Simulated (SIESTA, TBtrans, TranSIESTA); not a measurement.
# Green-function transport: 2 W atoms in a Ga chain, part 2 of 4

Wanted: T(E) and the current-voltage curve of 2 W atoms in a Ga chain. The current runs along the third cell vector; the first and last atoms are layers of the leads.

SIESTA 5.4.2, TranSIESTA 5.4.2 and TBtrans 5.4.2; PBEsol, numerical atomic orbitals (DZP), PseudoDojo norm-conserving files converted to PSML; Green functions with half-infinite leads (the session's first sound run).

So far. Step 2 (Bulk run of the lead): SIESTA lists orbital radii in bohr. The longest on the lead's atoms, 7.89 bohr, is 4.18 Å, so two such orbitals overlap up to 8.35 Å; the nearest atoms of layers two apart are 10.20 Å apart. The projectors of the pseudopotentials let the Hamiltonian reach a little farther than the overlap. Step 3 (The junction at zero bias): The open region is not held to a fixed charge; it ends 0.0062 electron under neutrality, which is small.

## Step 4: Transmission at zero bias

This step: PBEsol, numerical atomic orbitals (DZP), PseudoDojo norm-conserving files converted to PSML; open system by non-equilibrium Green functions (TBtrans 5.4.2).

T(E) comes from the Green function of the saved Hamiltonian with both leads attached, energy by energy.

Input file TBT.fdf:

```
TS.Voltage 0 eV
%block TBT.k
  1 0 0 0.0
  0 1 0 0.0
  0 0 1 0.0
%endblock TBT.k
%block TBT.Contour.line
  from -2.0125 eV to 2.0125 eV
  delta 0.025 eV
  method mid-rule
%endblock TBT.Contour.line
TBT.T.Bulk true
TBT.DOS.Gf true
TBT.T.Eig 3
TBT.Elecs.Eta 0.0001 eV
TBT.DOS.A true
TBT.Current.Orb true
%include DEV.fdf
```

Launch:

```bash
$ OMP_NUM_THREADS=1 mpirun -n 4 tbtrans TBT.fdf > main.tbt0.out
```

What it wrote:

```text
[set-up: chosen lines alone; mixer, timer, moment and ruler lines and repeats of a warning are left out throughout]
                           *  WELCOME TO TBtrans  *
reinit: Reading from file TBT.fdf
reinit: System Label: DEV
tbt: Number of transport k-points = 1
tbt: Electronic temperature (reference)             =  300.0000 K
tbt: No applied bias
tbt:           >> Electrodes <<
tbt: >> Left
tbt:   Chemical shift                               =    0.000000 eV
tbt:   Electronic temperature                       =  300.000000 K
tbt:   Electrode self-energy imaginary Eta          =  0.1000E-03 eV
tbt: >> Right
tbt:   Chemical shift                               =    0.000000 eV
tbt:   Electronic temperature                       =  300.000000 K
tbt:   Electrode self-energy imaginary Eta          =  0.1000E-03 eV
ts:              >> TBtrans contour <<
 Left principal cell is extending out with 64 elements:
    Atom 3 connects with atom 1
    Orbital 52 connects with orbital 16
    Hamiltonian value: |H(52,124)|@R=2 =  0.933E-12 eV
    Overlap          :  S(52,124)|@R=2 =   0.00
 Right principal cell is extending out with 64 elements:
    Atom 1 connects with atom 3
    Orbital 16 connects with orbital 52
    Hamiltonian value: |H(16,214)|@R=-2 =  0.933E-12 eV
    Overlap          :  S(16,214)|@R=-2 =   0.00
Region (6): [A]-device
  [ 4 -- 9 ]
  [ 1 -- 3 ]
  [ 4 -- 6 ]
  [ 10 -- 12 ]
  [ 7 -- 9 ]
Region (2): [TRI] device region
tbt: [memory] sum of electrode and sparse: 1.102 MB
tbt: Estimated file size of DEV.TBT.nc: 6.051 MB
[...]
Currents (ensure entire Fermi function window):
Left -> Right, V [V] / I [A]:  0.00000     V /  0.00000     A
Left -> Right, V [V] / P [W]:  0.00000     V /  0.00000     W
```

Elapsed: 1.6 s, on 4 MPI ranks of Arm Neoverse V1, shared host; peak memory 0.18 GiB.

This step gave:

| Item | Value |
| --- | --- |
| transmission at the Fermi level | 2.898 |
| open channels of the lead | 2.999 |
| conductance | 2.897 G₀ |
| thermopower | -0.2736 μV/K |

One spin; set to 0 where a lead has no channel. Table of transmission by energy, zero at the Fermi level:

| energy (eV) | transmission |
| --- | --- |
| -2.0000 | 0.751 |
| -1.7500 | 0.818 |
| -1.5000 | 0.0297 |
| -1.2500 | 0.720 |
| -1.0000 | 0.821 |
| -0.7500 | 0.874 |
| -0.5000 | 0.914 |
| -0.2500 | 0.946 |
| 0.0000 | 2.90 |
| 0.2500 | 2.92 |
| 0.5000 | 2.95 |
| 0.7500 | 2.98 |
| 1.0000 | 2.47 |
| 1.2500 | 2.57 |
| 1.5000 | 2.39 |
| 1.7500 | 2.06 |
| 2.0000 | 1.74 |

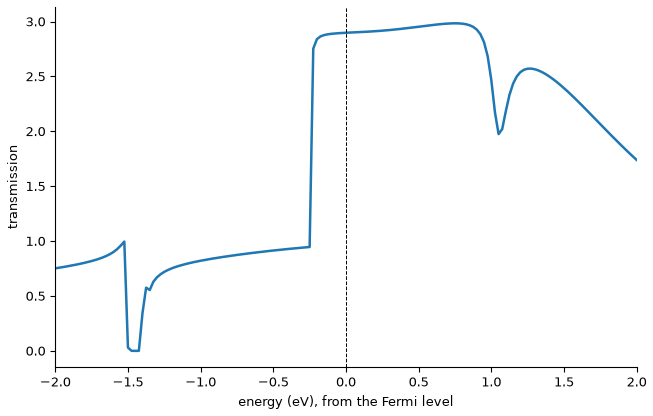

Transmission, plotted against energy.

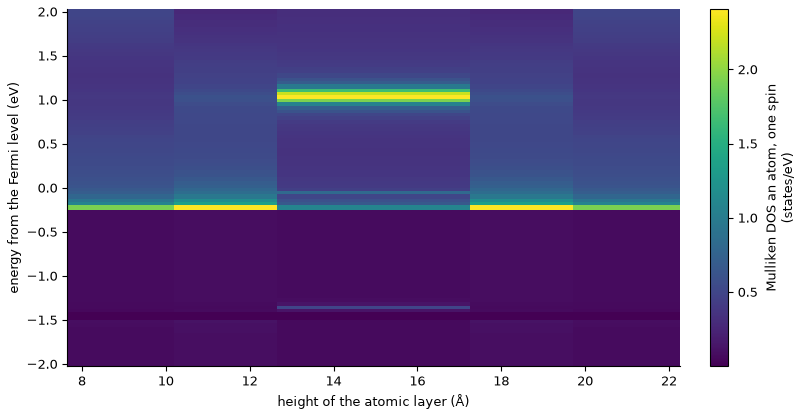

Mulliken DOS an atom, one spin over height of the atomic layer and energy from the Fermi level.

One spin. Open channels of the lead against energy, zero at the Fermi level:

| energy (eV) | open channels of the lead |
| --- | --- |
| -2.000 | 1.000 |
| -1.800 | 1.000 |
| -1.600 | 1.000 |
| -1.400 | 1.000 |
| -1.200 | 1.000 |
| -1.000 | 1.000 |
| -0.800 | 1.000 |
| -0.600 | 1.000 |
| -0.400 | 1.000 |
| -0.200 | 3.00 |
| 0.000 | 3.00 |
| 0.200 | 3.00 |
| 0.400 | 3.00 |
| 0.600 | 3.00 |
| 0.800 | 3.00 |
| 1.000 | 3.00 |
| 1.200 | 3.00 |
| 1.400 | 3.00 |
| 1.600 | 3.00 |
| 1.800 | 3.00 |
| 2.000 | 3.00 |

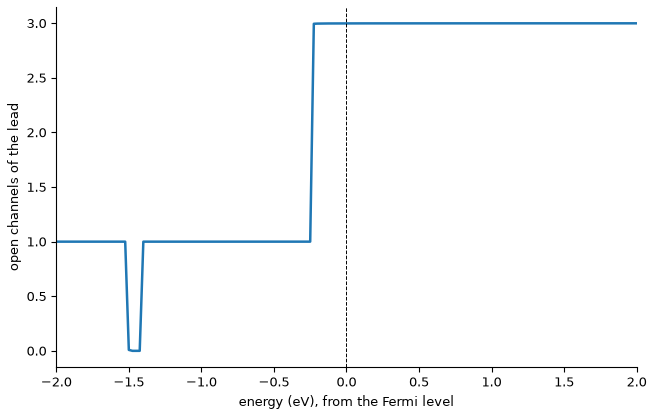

Open channels of the lead, plotted against energy.

The density of states, device has structure finer than the step of the table below, so its rows give means over 0.2 eV, whole bins alone (the curve runs from -2 to 2 eV). Peaks (eV: height): -1.38: 2.74, -0.23: 10.8, 1.05: 7.22.

One spin; device region. Table of density of states, device by energy, zero at the Fermi level; means over each step:

| energy (eV) | density of states, device (states/eV) |
| --- | --- |
| -1.8 | 0.445 |
| -1.6 | 0.482 |
| -1.4 | 0.696 |
| -1.2 | 0.441 |
| -1.0 | 0.440 |
| -0.8 | 0.443 |
| -0.6 | 0.445 |
| -0.4 | 0.447 |
| -0.2 | 4.83 |
| 0.0 | 3.82 |
| 0.2 | 3.03 |
| 0.4 | 2.80 |
| 0.6 | 2.71 |
| 0.8 | 2.87 |
| 1.0 | 5.34 |
| 1.2 | 3.30 |
| 1.4 | 2.43 |
| 1.6 | 2.29 |
| 1.8 | 2.23 |

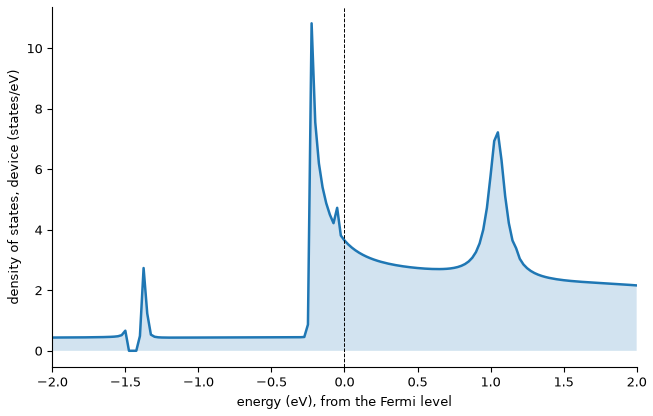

Density of states, device against energy.

Table of eigenchannel transmission by energy, zero at the Fermi level:

| energy (eV) | channel 1 | channel 2 | channel 3 |
| --- | --- | --- | --- |
| -2.000 | 0.751 | 1.7e-11 | 1.1e-12 |
| -1.800 | 0.801 | 1.7e-11 | 8.6e-13 |
| -1.600 | 0.900 | 1.6e-11 | 8.4e-13 |
| -1.400 | 0.344 | 1.0e-11 | 8.9e-13 |
| -1.200 | 0.751 | 1.9e-11 | 1.0e-12 |
| -1.000 | 0.821 | 1.8e-11 | 1.5e-12 |
| -0.800 | 0.865 | 1.8e-11 | 3.7e-12 |
| -0.600 | 0.899 | 2.6e-11 | 2.6e-11 |
| -0.400 | 0.928 | 1.2e-9 | 1.2e-9 |
| -0.200 | 0.951 | 0.944 | 0.944 |
| 0.000 | 0.970 | 0.964 | 0.964 |
| 0.200 | 0.983 | 0.964 | 0.964 |
| 0.400 | 0.991 | 0.973 | 0.973 |
| 0.600 | 0.994 | 0.988 | 0.988 |
| 0.800 | 0.999 | 0.999 | 0.982 |
| 1.000 | 0.991 | 0.991 | 0.485 |
| 1.200 | 0.945 | 0.945 | 0.650 |
| 1.400 | 0.856 | 0.856 | 0.787 |
| 1.600 | 0.794 | 0.737 | 0.737 |
| 1.800 | 0.775 | 0.611 | 0.611 |
| 2.000 | 0.746 | 0.496 | 0.496 |

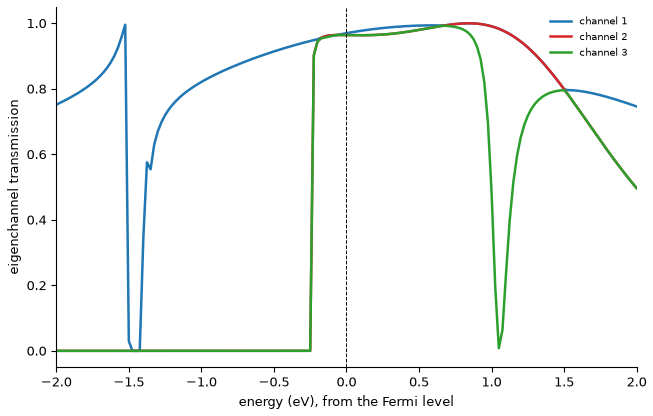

Eigenchannel transmission, plotted against energy.

The conductance is 2.90 G0. The largest eigenchannels at the Fermi level pass 0.97, 0.96 and 0.96. By hand: With G0 = 2e²/h = 77.48 µS, G = 2.90 × 77.48 µS = 224 µS, a resistance of 4.45 kΩ. The shot noise follows from the channels: F = ΣT(1 − T)/ΣT = 0.0987 / 2.90 = 0.034.

## Step 5: The open system under bias, case first run, bias 0.1 V

This step: PBEsol, numerical atomic orbitals (DZP), PseudoDojo norm-conserving files converted to PSML; open system by non-equilibrium Green functions (TranSIESTA 5.4.2).

The lower lead's level is set to +0.05 eV and the upper one's to -0.05 eV. The run starts from the density of the voltage before, since a large jump in bias often fails to converge.

Input file DEV.fdf:

```
SystemLabel DEV
NumberOfAtoms 12
NumberOfSpecies 2
%block ChemicalSpeciesLabel
  1 31 Ga
  2 74 W
%endblock ChemicalSpeciesLabel
LatticeConstant 1.0 Ang
%block LatticeVectors
  9.000000 0.000000 0.000000
  0.000000 9.000000 0.000000
  0.000000 0.000000 29.901000
%endblock LatticeVectors
AtomicCoordinatesFormat Ang
%block AtomicCoordinatesAndAtomicSpecies
  4.500000 4.500000 1.275000 1
  4.500000 4.500000 3.825000 1
  4.500000 4.500000 6.375000 1
  4.500000 4.500000 8.925000 1
  4.500000 4.500000 11.475000 1
  4.500000 4.500000 13.825500 2
  4.500000 4.500000 16.075500 2
  4.500000 4.500000 18.426000 1
  4.500000 4.500000 20.976000 1
  4.500000 4.500000 23.526000 1
  4.500000 4.500000 26.076000 1
  4.500000 4.500000 28.626000 1
%endblock AtomicCoordinatesAndAtomicSpecies
XC.Functional GGA
XC.Authors PBEsol
PAO.BasisSize DZP
PAO.EnergyShift 0.01 Ry
PAO.SplitNorm 0.15
Mesh.Cutoff 300 Ry
ElectronicTemperature 300 K
Spin non-polarized
MaxSCFIterations 120
SCF.MustConverge true
SCF.DM.Tolerance 0.002
SCF.H.Tolerance 0.03 eV
TS.SCF.DM.Tolerance 0.0001
TS.SCF.H.Tolerance 3.675e-04 Ry
SCF.Mixer.Method Pulay
SCF.Mixer.Weight 0.1
SCF.Mixer.History 4
WriteMullikenPop 1
%block kgrid.MonkhorstPack
  1 0 0 0.0
  0 1 0 0.0
  0 0 6 0.0
%endblock kgrid.MonkhorstPack
%block TS.Elecs
  Left
  Right
%endblock TS.Elecs
%block TS.Elec.Left
  HS ELEC.TSHS
  DM-init bulk
  chemical-potential Left
  semi-inf-direction -A3
  electrode-position 1
  bulk true
  Eta 0.0001 eV
  Out-of-core true
  tbt.Out-of-core false
%endblock TS.Elec.Left
%block TS.Elec.Right
  HS ELEC.TSHS
  DM-init bulk
  chemical-potential Right
  semi-inf-direction +A3
  electrode-position end -1
  bulk true
  Eta 0.0001 eV
  Out-of-core true
  tbt.Out-of-core false
%endblock TS.Elec.Right
%block TS.ChemPots
  Left
  Right
%endblock TS.ChemPots
%block TS.ChemPot.Left
  mu V/2
  contour.eq
    begin
      C-Left
      T-Left
    end
%endblock TS.ChemPot.Left
%block TS.Contour.C-Left
  part circle
  from -100.0 eV + V/2 to -10 kT + V/2
  points 40
  method g-legendre
%endblock TS.Contour.C-Left
%block TS.Contour.T-Left
  part tail
  from prev to inf
  points 10
  method g-fermi
%endblock TS.Contour.T-Left
%block TS.ChemPot.Right
  mu -V/2
  contour.eq
    begin
      C-Right
      T-Right
    end
%endblock TS.ChemPot.Right
%block TS.Contour.C-Right
  part circle
  from -100.0 eV - V/2 to -10 kT - V/2
  points 40
  method g-legendre
%endblock TS.Contour.C-Right
%block TS.Contour.T-Right
  part tail
  from prev to inf
  points 10
  method g-fermi
%endblock TS.Contour.T-Right
TS.Elecs.Neglect.Principal true
TS.Contours.Eq.Pole 2.5 eV
%block TS.Contours.nEq
  neq
%endblock TS.Contours.nEq
%block TS.Contour.nEq.neq
  part line
  from -|V|/2 - 5 kT to |V|/2 + 5 kT
  delta 0.02 eV
  method mid-rule
%endblock TS.Contour.nEq.neq
SaveElectrostaticPotential true
DM.UseSaveDM true
SolutionMethod transiesta
TS.Voltage 0.1 eV
TS.SCF.dQ.Converge false
TS.Contours.nEq.Eta 0.005 eV
```

Launch:

```bash
$ OMP_NUM_THREADS=1 mpirun -n 4 siesta DEV.fdf > main.scf0.1.out
```

What it wrote:

```text
[set-up: chosen lines alone; mixer, timer, moment and ruler lines and repeats of a warning are left out throughout]
                           *  WELCOME TO SIESTA  *
reinit: Reading from file DEV.fdf
reinit: System Label: DEV
Semicore shell(s) with 10 electrons included in the valence for Ga
Semicore shell(s) with  8 electrons included in the valence for W
# WARNING: This information might be incomplete!
siesta: System type = chain
initatomlists: Number of atoms, orbitals, and projectors:     12   218   244
redata: Spin configuration                          = none
redata: Mesh Cutoff                                 =   300.0000 Ry
redata: Max. number of SCF Iter                     =      120
Total number of electrons:   158.000000
siesta: k-grid: Number of k-points = 4
ts: Voltage                                         =    0.1000 Volts
ts: Electronic temperature                          =  300.000000 K
ts: Solution method                                 =    BTD
ts:           >> Electrodes <<
ts: >> Left
ts:   Semi-infinite direction for electrode         = negative wrt. E3
ts:   Chemical shift                                =    0.050000 eV
ts:   Electronic temperature                        =  300.000000 K
ts:   Bulk H, S in electrode region                 =    T
ts: >> Right
ts:   Semi-infinite direction for electrode         = positive wrt. E3
ts:   Chemical shift                                =   -0.050000 eV
ts:   Electronic temperature                        =  300.000000 K
ts:   Bulk H, S in electrode region                 =    T
ts:            >> Residual contour <<
ts:    Number of poles                              =   16
ts:    Number of poles                              =   16
ts:          >> Equilibrium contour <<
ts:         >> non-Equilibrium contour <<
 Left principal cell is extending out with 64 elements:
    Atom 3 connects with atom 1
    Orbital 52 connects with orbital 16
    Hamiltonian value: |H(52,124)|@R=2 =  0.933E-12 eV
    Overlap          :  S(52,124)|@R=2 =   0.00
 Right principal cell is extending out with 64 elements:
    Atom 1 connects with atom 3
    Orbital 16 connects with orbital 52
    Hamiltonian value: |H(16,214)|@R=-2 =  0.933E-12 eV
    Overlap          :  S(16,214)|@R=-2 =   0.00
Attempting to read DM, EDM from TSDE file... Succeeded...
                     *  WELCOME TO TRANSIESTA  *
InitMesh: MESH = 96 x 96 x 320 = 2949120
InitMesh: Mesh cutoff (required, used) =   300.000   314.456 Ry
[...]
transiesta: Charge distribution, target =    158.00000
Total charge                  [Q]  :    157.99369
Device                        [D]  :     79.18133
Left                          [E1] :    38.17787
Left                 / device [C1] :     0.81725
Right                         [E2] :    38.17787
Right                / device [C2] :     0.81725
Other                         [O]  :      0.82213
Excess charge                [dQ]  : -6.31159E-03
ts-q:         D        E1        C1        E2        C2         dQ
ts-q:    78.657    38.178     0.814    38.178     0.812 -0.540E+00
[...]
iscf     Eharris(eV)        E_KS(eV)     FreeEng(eV)     dDmax    Ef(eV) dHmax(eV)
ts-scf:    1   -28871.134804   -28876.125347   -28876.125347  0.151373 -3.780080  6.584312
ts-q:    81.817    38.178     0.925    38.178     0.910  0.283E+01
ts-scf:    2   -28841.230781   -28878.856463   -28878.856463  0.319839 -3.780080 22.793237
ts-q:    80.024    38.178     0.779    38.178     0.768  0.749E+00
ts-scf:    3   -28879.198893   -28878.572059   -28878.572059  0.114253 -3.780080 10.954316
ts-q:    79.799    38.178     0.817    38.178     0.811  0.605E+00
ts-scf:    4   -28881.653321   -28880.170636   -28880.170636  0.030777 -3.780080  7.713989
ts-q:    79.352    38.178     0.808    38.178     0.825  0.163E+00
ts-scf:    5   -28878.860964   -28879.812419   -28879.812419  0.107795 -3.780080  2.139810
ts-q:    78.067    38.178     0.813    38.178     0.817 -0.113E+01
ts-scf:    6   -28850.322144   -28870.211785   -28870.211785  0.329716 -3.780080 13.669775
ts-q:    79.267    38.178     0.807    38.178     0.824  0.755E-01
ts-scf:    7   -28883.176532   -28879.544347   -28879.544347  0.304490 -3.780080  1.007939
ts-q:    79.160    38.178     0.807    38.178     0.823 -0.318E-01
ts-scf:    8   -28878.698833   -28879.150798   -28879.150798  0.026757 -3.780080  0.344507
ts-q:    79.199    38.178     0.807    38.178     0.823  0.722E-02
ts-scf:    9   -28879.443333   -28879.299998   -28879.299998  0.011674 -3.780080  0.216380
ts-q:    79.179    38.178     0.805    38.178     0.824 -0.142E-01
ts-scf:   10   -28879.121431   -28879.212326   -28879.212326  0.004794 -3.780080  0.088126
ts-q:    79.189    38.178     0.806    38.178     0.824 -0.330E-02
ts-scf:   11   -28879.304104   -28879.258182   -28879.258182  0.003420 -3.780080  0.057131
ts-q:    79.187    38.178     0.805    38.178     0.824 -0.533E-02
ts-scf:   12   -28879.237543   -28879.247910   -28879.247910  0.000741 -3.780080  0.036200
ts-q:    79.187    38.178     0.806    38.178     0.824 -0.574E-02
ts-scf:   13   -28879.245755   -28879.246850   -28879.246850  0.000228 -3.780080  0.028987
ts-q:    79.185    38.178     0.805    38.178     0.824 -0.742E-02
ts-scf:   14   -28879.233637   -28879.240297   -28879.240297  0.000376 -3.780080  0.008500
ts-q:    79.185    38.178     0.805    38.178     0.824 -0.760E-02
ts-scf:   15   -28879.238627   -28879.239466   -28879.239466  0.000150 -3.780080  0.007688
ts-q:    79.185    38.178     0.805    38.178     0.824 -0.731E-02
ts-scf:   16   -28879.242072   -28879.240765   -28879.240765  0.000181 -3.780080  0.009390
ts-q:    79.184    38.178     0.806    38.178     0.824 -0.865E-02
ts-scf:   17   -28879.231706   -28879.236283   -28879.236283  0.000251 -3.780080  0.010553
ts-q:    79.184    38.178     0.806    38.178     0.824 -0.797E-02
ts-scf:   18   -28879.241157   -28879.238700   -28879.238700  0.000144 -3.780080  0.001560
ts-q:    79.184    38.178     0.806    38.178     0.824 -0.799E-02
ts-scf:   19   -28879.238250   -28879.238478   -28879.238478  0.000058 -3.780080  0.001777
SCF Convergence by DM+H criterion
max |DM_out - DM_in|         :     0.0000584743
max |H_out - H_in|      (eV) :     0.0017774371
     Q(TS) - Q(dev)          :    -0.0079917996
SCF cycle converged after 19 iterations
[...]
siesta: E_KS(eV) =           -24858.7232
[...]
Max    5.734060    constrained
[...]
Max    5.734060    constrained
[...]
transiesta: Charge distribution, target =    158.00000
Total charge                  [Q]  :    157.99201
Device                        [D]  :     79.18430
Left                          [E1] :    38.17787
Left                 / device [C1] :     0.80558
Right                         [E2] :    38.17787
Right                / device [C2] :     0.82426
Other                         [O]  :      0.82213
Excess charge                [dQ]  : -7.99180E-03
[...]
siesta: Final energy (eV):
siesta:  Band Struct. =   -2912.295810
siesta:       Kinetic =   18233.474079
siesta:       Hartree =   18305.783165
siesta:         Edftu =       0.000000
siesta:       Eso     =       0.000000
siesta:    Ext. field =       0.000000
siesta:         Exch. =   -6134.225184
siesta:         Corr. =    -377.465246
siesta:     Bulk bias =       0.000000
siesta:   Exch.-corr. =   -6511.690431
siesta:  Ion-electron =  -53512.954139
siesta:       Ion-ion =   -1373.335834
siesta:       Ekinion =       0.000000
siesta: D3 dispersion =       0.000000
siesta:         Total =  -24858.723159
ts:         E-dN  =       0.159571
ts:     Band Stru =   -1693.839767
ts:       Kinetic =    7967.140575
ts:      Ion-elec =  -47267.135953
ts:         Total =  -28879.238478
siesta:         Fermi =      -3.780080
siesta: Atomic forces (eV/Ang):
siesta:      1   -0.000000   -0.000000   -0.037370
siesta:      2   -0.000000   -0.000000   -0.039028
siesta:      3   -0.000000   -0.000000    0.058536
siesta:      4    0.000000   -0.000000    0.196088
siesta:      5   -0.000000   -0.000000   -2.360989
siesta:      6   -0.000000    0.000000    5.734060
siesta:      7    0.000000    0.000000   -5.718310
siesta:      8    0.000000    0.000000    2.353755
siesta:      9   -0.000000    0.000000   -0.251519
siesta:     10    0.000000    0.000000    0.076291
siesta:     11    0.000000   -0.000000    0.016533
siesta:     12    0.000000   -0.000000   -0.045505
siesta: ----------------------------------------
siesta:    Tot   -0.000000   -0.000000   -0.017459
[...]
WARNING: BASIS_ENTHALPY and BASIS_HARRIS_ENTHALPY files are deprecated. They will be removed in future releases.
[...]
Mulliken Atomic Populations:
Atom #   charge [q] valence [e]  Species
     1     0.000000   13.000000  Ga
     2    -0.001241   13.001241  Ga
     3     0.009518   12.990482  Ga
     4     0.002432   12.997568  Ga
     5    -0.179676   13.179676  Ga
     6     0.174415   13.825585  W
     7     0.176081   13.823919  W
     8    -0.174021   13.174021  Ga
     9     0.001549   12.998451  Ga
    10     0.000155   12.999845  Ga
    11    -0.001221   13.001221  Ga
    12     0.000000   13.000000  Ga
--------------------
 Total     0.007992
[...]
dhscf: Vacuum level (max, mean) =    0.048860    0.001684 eV
[...]
Job completed
Job completed
```

Wall time 25 s (4 MPI ranks); peak memory 1.2 GiB.

This step gave:

```
excess charge of the open region : -0.00799 e
```

The potential energy less that at 0 V, bias 0.1 V oscillates, so the rows of the table below give means over windows of 2.5 Å about each position, cut where the curve ends. Its maxima inside the range that stand out by 2 % of the span (Å: eV): 6.6: 0.0568, 11.4: 0.0139, 15.0: -0.0134, 17.6: 0.00626, 20.6: 0.00716, 25.7: -0.0415. Its minima: 4.3: 0.0395, 9.2: -0.0254, 13.8: -0.0457, 16.1: -0.0369, 19.2: -8.8e-4, 23.3: -0.0569.

Electrostatic, mean over the points within 1.5 Å of the atoms' projections. Table of potential energy less that at 0 V, bias 0.1 V by z; means over each step:

| z (Å) | potential energy less that at 0 V, bias 0.1 V (eV) |
| --- | --- |
| 0.0 | 0.0481 |
| 2.5 | 0.0427 |
| 5.0 | 0.0430 |
| 7.5 | 0.0257 |
| 10.0 | -0.00981 |
| 12.5 | -0.00240 |
| 15.0 | -0.0272 |
| 17.5 | -0.00105 |
| 20.0 | 0.00296 |
| 22.5 | -0.0370 |
| 25.0 | -0.0441 |
| 27.5 | -0.0439 |

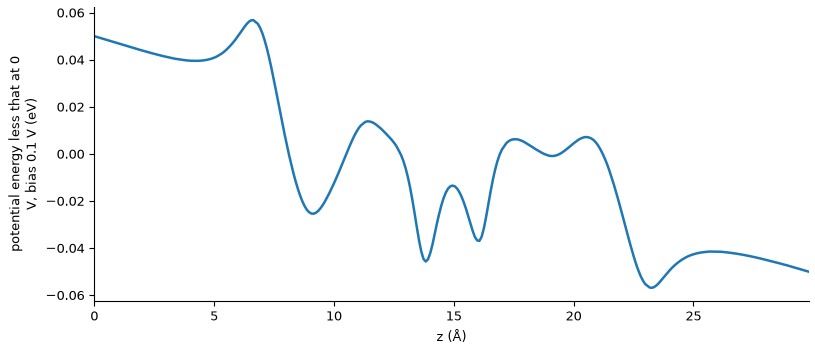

Potential energy less that at 0 V, bias 0.1 V, plotted against z.

The open region is not held to a fixed charge; it ends 0.0080 electron under neutrality, which is small. Over a third of the bias falls in the electrode layers or within 2 Å of them; a longer scattering region was not tried.

(Part 2 of 4 ends here.)

[Logs are printed without paths, hosts, clocks, repeated set-up lines and the standing remarks that a program may print on its own settings, such as how far it seeks lower states.]

[Hosts, paths, dates, database ids (printed as entryN), source tags and the programs' standing remarks are cut or masked in the printed files.]

[The hand estimate by Mott's formula is printed only where it lies within 25 % of the full integral.]
